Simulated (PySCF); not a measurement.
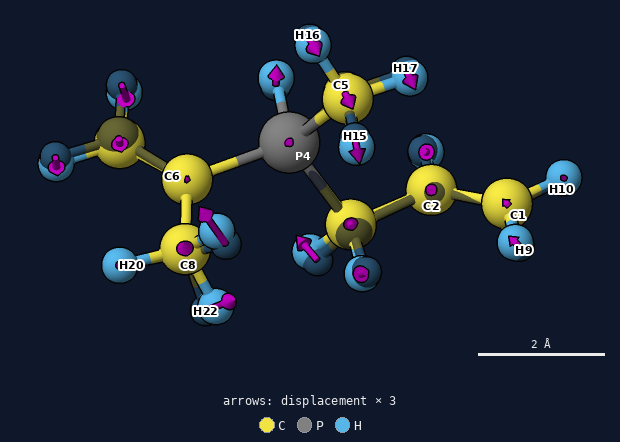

A relaxation of C$_{7}$H$_{14}$P (charge +1). The starting structure is drawn faded, the final one solid; purple arrows show the displacements, 3 times their true length. The two geometries are superimposed by the best rigid fit.

A ball-and-stick model, seen at a tilt.

The start comes from GFN2-xTB. Its atoms were then displaced at random by about 0.01 Å.

Level of theory: PBE0-D3(BJ)/def2-SVP geometry optimisation, gas phase in PySCF 2.14.0, density-fitted response routines. 

Which element moves most?

Hydrogen: up to 0.34 Å, against 0.14 Å for carbon.

What did the optimiser do to the structure, and how much energy did it gain?

The largest move after the best rigid fit is that of an H atom, 0.34 Å. By element the largest moves are H 0.34 Å, C 0.14 Å, P 0.05 Å. Among the contacts that change: C–P 1.845 → 1.797 Å, H–P 1.366 → 1.410 Å, C–H 1.055 → 1.093 Å, C–P 1.790 → 1.821 Å. Bond angles that change, for instance: P–C–H 110.9° → 106.3°, C–C–P 108.2° → 111.3°, P–C–C 114.2° → 116.8°. The energy falls by 5.10 kcal/mol in 8 geometry steps.

The PBE0-D3(BJ)/def2-SVP geometry optimisation behind this (22 atoms in its input) needed 76 s of wall time on one thread of AMD EPYC 9R45, with a peak memory of 0.76 GiB. The host was shared with other jobs, which can slow a run.
